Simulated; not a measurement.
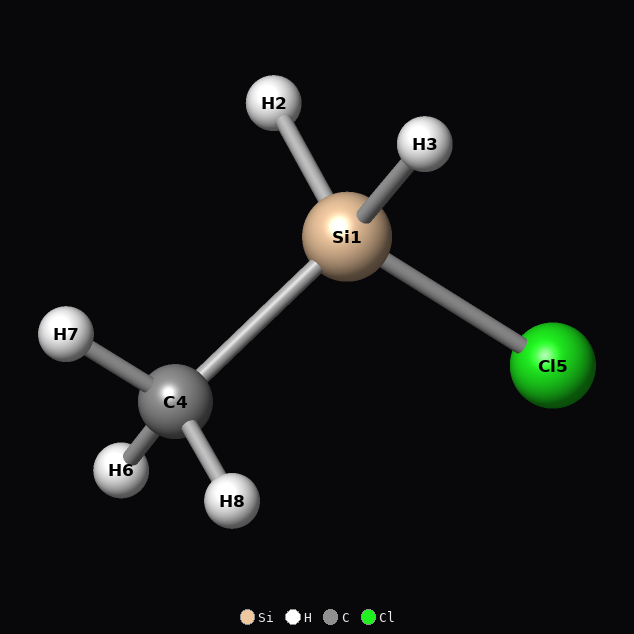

Sticks follow a distance rule. Harmonic vibrations computed with RKS PBE0-D4/def2-TZVP at a stationary point of the same level.

How many imaginary frequencies does it have?

A minimum: no imaginary frequency, and the lowest mode lies at 165 cm⁻¹.

How many vibrational modes are there, and where do they lie?

18 modes: 165, 198, 491, 528, 678, 699, 755, 883, 910, 959, 1278, 1442, 1448, 2235, 2241, 3052, 3137, 3149 cm⁻¹.

Cost: the PBE0-D4/def2-TZVP vibrational analysis behind this (8 atoms in its input) needed 37 s of wall time on 4 threads of Arm Neoverse V1. The host was shared, so the time is rough. The program was a development build.
